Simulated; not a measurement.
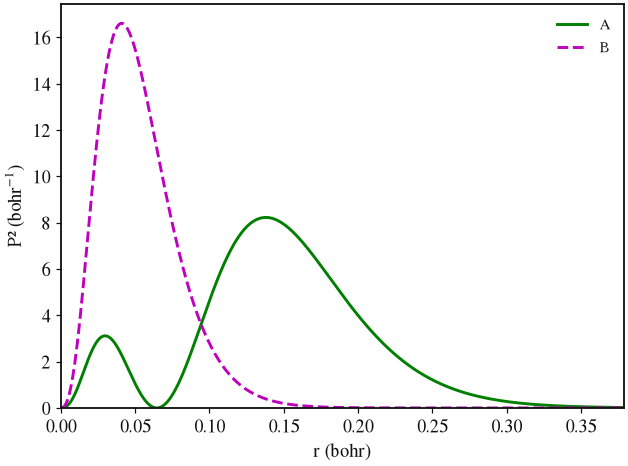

The polonium ion Po⁷⁰⁺; electrons: [Ne] 3s2 3p2 (3p1/2: 2). The calculation used the in-house radial solver at this level: Dirac Kohn-Sham, relativistic LDA (MacDonald-Vosko exchange, VWN5 correlation), spin-unpolarised, spherical densities, finite nucleus.

The plot shows the radial probability densities P² (large components) of 2p1/2 and 3p1/2.

Question: Which curve belongs to which orbital?

Answer: A is 3p1/2; B is 2p1/2. 2p1/2: outer maximum at 0.0403 bohr, ⟨r⟩ = 0.0525 bohr, 0 nodes, eigenvalue −22.11 keV; 3p1/2: outer maximum at 0.138 bohr, ⟨r⟩ = 0.146 bohr, 1 node, eigenvalue −8984 eV.

Time and hardware: the run behind this took 0.05 s of wall time on one thread (processor not recorded).
